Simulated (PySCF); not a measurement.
```xyz
7
charge 0, multiplicity 1
N     2.5461   -0.4848    0.2069
C     1.4555   -0.1103    0.0826
Si   -0.3152    0.4541   -0.0961
O    -1.2888   -0.8445   -0.4002
H    -0.3883    1.3489   -1.2721
H    -0.6394    1.1558    1.1755
H    -1.3357   -1.5483    0.2536
```

What structure does this define?

The molecule is CH₃NOSi. Its SMILES string is `N#C[SiH2]O`. It has no ring. Among its groups: nitrile, Si–H bond, Si–O bond. The point group is C1. Coordination: 1 C linear; 1 Si tetrahedral; 1 O bent.

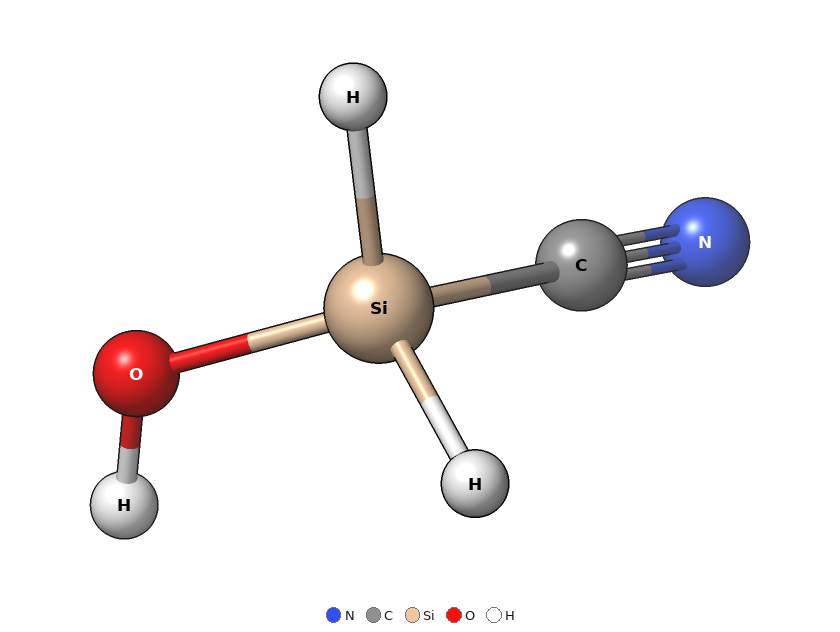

(Drawn from a calculation with PySCF.)

The PySCF run behind this (7 atoms in its input) took 15 min of wall time on one thread of Arm Neoverse V1, with a peak memory of 1.7 GiB. The host was shared, so the time is rough.
